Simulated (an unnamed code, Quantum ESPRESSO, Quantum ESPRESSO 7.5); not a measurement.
**Evanescent states of NaF, rock salt type, lattice constant set to 4.767 Å**

How good a tunnel barrier is NaF, rock salt type, lattice constant set to 4.767 Å?

Method: plane-wave DFT, LDA, GBRV ultrasoft pseudopotentials (cross-check by the unnamed code with PAW datasets), in Quantum ESPRESSO 7.5.

The structure was built from a prototype and need not be the compound's stable phase.

### Step 1. The starting structure

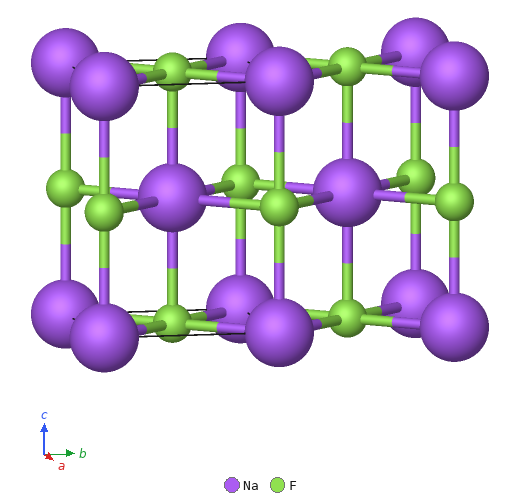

The starting structure, seen from the side, with the c axis up (sodium purple, fluorine green). 1×2×1 cells are drawn. Some periodic images of atoms are drawn too.

### Step 2. SCF with pw.x

pwcond needs a cell whose third axis lies along the current and stands perpendicular to the other two.

Input file scf.in:

```
&control
  prefix = 'scf'
  outdir = './out'
  pseudo_dir = './pseudo'
  calculation = 'scf'
  tprnfor = .true.
/
&system
  ibrav = 0
  nat = 4
  ntyp = 2
  ecutwfc = 40
  ecutrho = 200
  occupations = 'fixed'
  nbnd = 20
/
&electrons
  conv_thr = 1e-09
  mixing_beta = 0.6
  electron_maxstep = 120
/
ATOMIC_SPECIES
  Na  22.9898  na_lda_v1.5.uspp.F.UPF
  F   18.9984  f_lda_v1.4.uspp.F.UPF
CELL_PARAMETERS angstrom
  3.37077802591627 0.00000000000000 0.00000000000000
  0.00000000000000 3.37077802591627 0.00000000000000
  0.00000000000000 0.00000000000000 4.76700000000000
ATOMIC_POSITIONS crystal
  Na  0.000000000000 0.000000000000 0.000000000000
  F   0.500000000000 0.500000000000 0.000000000000
  Na  0.500000000000 0.500000000000 0.500000000000
  F   0.000000000000 0.000000000000 0.500000000000
K_POINTS automatic
  8 8 6 0 0 0
```

Run with:

```console
OMP_NUM_THREADS=1 mpirun -n 2 pw.x -nk 2 -in scf.in > scf.out
```

Log:

```text
Program PWSCF v.7.5 starts
[citation notice left out]

     Parallel version (MPI & OpenMP), running on       2 processor cores
     Number of MPI processes:                 2
     Threads/MPI process:                     1

     MPI processes distributed on     1 nodes
[...]
Current dimensions of program PWSCF are:
     Max number of different atomic species (ntypx) = 10
     Max number of k-points (npk) =  40000
     Max angular momentum in pseudopotentials (lmaxx) =  4
     Found identity + ( -0.5000 -0.5000 -0.5000) symmetry
     This is a supercell, fractional translations are disabled
     Message from routine setup:
     using ibrav=0 with symmetry is DISCOURAGED, use correct ibrav instead

     K-points division:     npool     =       2
     Subspace diagonalization in iterative solution of the eigenvalue problem:
     a serial algorithm will be used

     G-vector sticks info
     --------------------
     sticks:   dense  smooth     PW     G-vecs:    dense   smooth      PW
     Sum         657     517    161                17545    12449    2173

     Using Slab Decomposition

     bravais-lattice index     =            0
     lattice parameter (alat)  =       6.3698  a.u.
     unit-cell volume          =     365.5124 (a.u.)^3
     number of atoms/cell      =            4
     number of atomic types    =            2
     number of electrons       =        32.00
     number of Kohn-Sham states=           20
     kinetic-energy cutoff     =      40.0000  Ry
     charge density cutoff     =     200.0000  Ry
     scf convergence threshold =      1.0E-09
     mixing beta               =       0.6000
     number of iterations used =            8  plain     mixing
     Exchange-correlation=  SLA  PZ   NOGX NOGC
                           (   1   1   0   0   0   0   0)

     celldm(1)=   6.369847  celldm(2)=   0.000000  celldm(3)=   0.000000
     celldm(4)=   0.000000  celldm(5)=   0.000000  celldm(6)=   0.000000

     crystal axes: (cart. coord. in units of alat)
               a(1) = (   1.000000   0.000000   0.000000 )
               a(2) = (   0.000000   1.000000   0.000000 )
               a(3) = (   0.000000   0.000000   1.414214 )

     reciprocal axes: (cart. coord. in units 2 pi/alat)
               b(1) = (  1.000000  0.000000  0.000000 )
               b(2) = (  0.000000  1.000000  0.000000 )
               b(3) = (  0.000000  0.000000  0.707107 )

     PseudoPot. # 1 for Na read from file:
     ./pseudo/na_lda_v1.5.uspp.F.UPF
     Pseudo is Ultrasoft, Zval =  9.0
     Generated by new atomic code, or converted to UPF format
     Using radial grid of  819 points,  5 beta functions with:
                l(1) =   0
                l(2) =   0
                l(3) =   1
                l(4) =   1
                l(5) =   2
     Q(r) pseudized with  8 coefficients,  rinner =    1.250   1.250   1.250
                                                       1.250   1.250

     PseudoPot. # 2 for F  read from file:
     ./pseudo/f_lda_v1.4.uspp.F.UPF
     Pseudo is Ultrasoft, Zval =  7.0
     Generated by new atomic code, or converted to UPF format
     Using radial grid of  799 points,  4 beta functions with:
                l(1) =   0
                l(2) =   0
                l(3) =   1
                l(4) =   1
     Q(r) pseudized with  8 coefficients,  rinner =    0.950   0.950   0.950

     atomic species   valence    mass     pseudopotential
     Na                9.00    22.98980     Na( 1.00)
     F                 7.00    18.99840     F ( 1.00)

     16 Sym. Ops., with inversion, found

   Cartesian axes

     site n.     atom                  positions (alat units)
         1        Na     tau(   1) = (   0.0000000   0.0000000   0.0000000  )
         2        F      tau(   2) = (   0.5000000   0.5000000   0.0000000  )
         3        Na     tau(   3) = (   0.5000000   0.5000000   0.7071068  )
         4        F      tau(   4) = (   0.0000000   0.0000000   0.7071068  )

     number of k points=    60
                       cart. coord. in units 2pi/alat
        k(    1) = (   0.0000000   0.0000000   0.0000000), wk =   0.0052083
        k(    2) = (   0.0000000   0.0000000   0.1178511), wk =   0.0104167
        k(    3) = (   0.0000000   0.0000000   0.2357023), wk =   0.0104167
        k(    4) = (   0.0000000   0.0000000  -0.3535534), wk =   0.0052083
        k(    5) = (   0.0000000   0.1250000   0.0000000), wk =   0.0208333
        k(    6) = (   0.0000000   0.1250000   0.1178511), wk =   0.0416667
        k(    7) = (   0.0000000   0.1250000   0.2357023), wk =   0.0416667
        k(    8) = (   0.0000000   0.1250000  -0.3535534), wk =   0.0208333
        k(    9) = (   0.0000000   0.2500000   0.0000000), wk =   0.0208333
        k(   10) = (   0.0000000   0.2500000   0.1178511), wk =   0.0416667
[...]
k(   60) = (  -0.5000000  -0.5000000  -0.3535534), wk =   0.0052083

     Dense  grid:    17545 G-vectors     FFT dimensions: (  30,  30,  45)

     Smooth grid:    12449 G-vectors     FFT dimensions: (  25,  25,  40)

     Estimated max dynamical RAM per process >      42.83 MB

     Estimated total dynamical RAM >      81.37 MB

     Initial potential from superposition of free atoms

     starting charge      31.9890, renormalised to      32.0000
     Starting wfcs are   18 randomized atomic wfcs +    2 random wfcs

     total cpu time spent up to now is        0.9 secs

     per-process dynamical memory:    31.6 Mb

     Self-consistent Calculation

     iteration #  1     ecut=    40.00 Ry     beta= 0.60
     Davidson diagonalization with overlap
     ethr =  1.00E-02,  avg # of iterations =  4.3

     total cpu time spent up to now is        1.4 secs

     total energy              =    -287.69072188 Ry
     estimated scf accuracy    <       0.40315134 Ry

     iteration #  2     ecut=    40.00 Ry     beta= 0.60
[...]
total energy              =    -287.79531641 Ry
     estimated scf accuracy    <       0.27352262 Ry

     iteration #  3     ecut=    40.00 Ry     beta= 0.60
[...]
total energy              =    -287.84827147 Ry
     estimated scf accuracy    <       0.00381973 Ry

     iteration #  4     ecut=    40.00 Ry     beta= 0.60
[...]
total energy              =    -287.84865845 Ry
     estimated scf accuracy    <       0.00006188 Ry

     iteration #  5     ecut=    40.00 Ry     beta= 0.60
[...]
total energy              =    -287.84866897 Ry
     estimated scf accuracy    <       0.00000502 Ry

     iteration #  6     ecut=    40.00 Ry     beta= 0.60
[...]
total energy              =    -287.84866608 Ry
     estimated scf accuracy    <       0.00000287 Ry

     iteration #  7     ecut=    40.00 Ry     beta= 0.60
[...]
total energy              =    -287.84866650 Ry
     estimated scf accuracy    <          3.1E-09 Ry

     iteration #  8     ecut=    40.00 Ry     beta= 0.60
[...]
total energy              =    -287.84866650 Ry
     estimated scf accuracy    <          1.0E-09 Ry

     iteration #  9     ecut=    40.00 Ry     beta= 0.60
[...]
total energy              =    -287.84866650 Ry
     estimated scf accuracy    <          2.9E-09 Ry

     iteration # 10     ecut=    40.00 Ry     beta= 0.60
[...]
End of self-consistent calculation

          k = 0.0000 0.0000 0.0000 (  1539 PWs)   bands (ev):

   -46.7915 -46.7787 -19.3668 -19.2983 -19.2983 -19.2562 -19.2562 -19.2562
   -18.8666 -18.6555  -1.4287  -0.6045  -0.6045  -0.2220  -0.2220  -0.2220
     5.3009  11.8631  12.2233  12.3472

          k = 0.0000 0.0000 0.1179 (  1566 PWs)   bands (ev):

   -46.7906 -46.7795 -19.4120 -19.3429 -19.2955 -19.2955 -19.2590 -19.2590
   -18.7666 -18.6102  -1.4013  -0.5812  -0.5812  -0.3813  -0.2504  -0.2504
     5.6201  10.4492  12.5282  13.7461

          k = 0.0000 0.0000 0.2357 (  1582 PWs)   bands (ev):

   -46.7882 -46.7818 -19.4872 -19.4612 -19.2877 -19.2877 -19.2666 -19.2666
   -18.6164 -18.5398  -1.2960  -0.7319  -0.5161  -0.5161  -0.3253  -0.3253
     6.4582   8.9710  13.0697  15.1972

          k = 0.0000 0.0000-0.3536 (  1538 PWs)   bands (ev):

   -46.7850 -46.7850 -19.5140 -19.5140 -19.2771 -19.2771 -19.2771 -19.2771
   -18.5315 -18.5315  -1.0712  -1.0712  -0.4229  -0.4229  -0.4229  -0.4229
     7.6180   7.6180  13.9657  13.9657

          k = 0.0000 0.1250 0.0000 (  1555 PWs)   bands (ev):

   -46.7905 -46.7787 -19.3660 -19.3616 -19.3568 -19.2952 -19.2594 -19.2562
   -18.7536 -18.5885  -1.3741  -0.7247  -0.5947  -0.4113  -0.2551  -0.2416
     5.6577  11.8871  12.2469  12.5060

          k = 0.0000 0.1250 0.1179 (  1562 PWs)   bands (ev):

   -46.7897 -46.7795 -19.4469 -19.4204 -19.3156 -19.2925 -19.2588 -19.2577
   -18.6814 -18.5501  -1.3686  -0.6835  -0.5731  -0.5650  -0.2676  -0.2635
     5.9489  10.5975  12.4096  13.8940

[...]
highest occupied, lowest unoccupied level (ev):    -0.2220    5.3009

!    total energy              =    -287.84866650 Ry
     estimated scf accuracy    <          7.1E-12 Ry

     The total energy is the sum of the following terms:
     one-electron contribution =    -181.26688222 Ry
     hartree contribution      =     102.61371506 Ry
     xc contribution           =     -46.38199980 Ry
     ewald contribution        =    -162.81349954 Ry

     convergence has been achieved in  10 iterations

     Forces acting on atoms (cartesian axes, Ry/au):

     atom    1 type  1   force =     0.00000000    0.00000000    0.00000000
     atom    2 type  2   force =     0.00000000    0.00000000    0.00000000
     atom    3 type  1   force =     0.00000000    0.00000000    0.00000000
     atom    4 type  2   force =     0.00000000    0.00000000    0.00000000

     Total force =     0.000000     Total SCF correction =     0.000000

[...]
=------------------------------------------------------------------------------=
   JOB DONE.
=------------------------------------------------------------------------------=
```

Wall time 6.6 s (2 MPI ranks of AMD EPYC 9R14 (Zen 4), shared host); peak memory 0.18 GiB.

Numbers from this step:

```
free energy                          : -3916.3806 eV
valence top, on the run's zero       : -0.2220 eV
conduction bottom, on the run's zero : 5.301 eV
gap by band count                    : 5.523 eV
```

The program's own clock; routines nest. Time by routine:

```tsv
routine	wall time (s)	calls
PWSCF	5.85	1
electrons	4.89	1
c_bands	4.04	10
cegterg	3.62	300
h_psi	2.7	1063
fftw	2.36	36394
vloc_psi	2.3	1063
init_run	0.77	1
sum_band	0.73	10
calbec	0.29	1483
hinit0	0.27	1
wfcinit	0.25	1
cdiaghg	0.24	1033
potinit	0.22	1
```

The run needed 10 iterations to bring the estimated error under 1e-09 Ry.

(Continued in part 2 of 3.)

[Logs are printed without paths, hosts, clocks, repeated set-up lines and the standing remarks that a program may print on its own settings, such as how far it seeks lower states.]

[Hosts, paths, dates, database ids (printed as entryN), source tags and the programs' standing remarks are cut or masked in the printed files.]

[Maps of the electrostatic potential energy from the unnamed code leave out the sawtooth potential of an applied field or a dipole correction, so their vacuum need not be flat; planar profiles and work functions include it.]
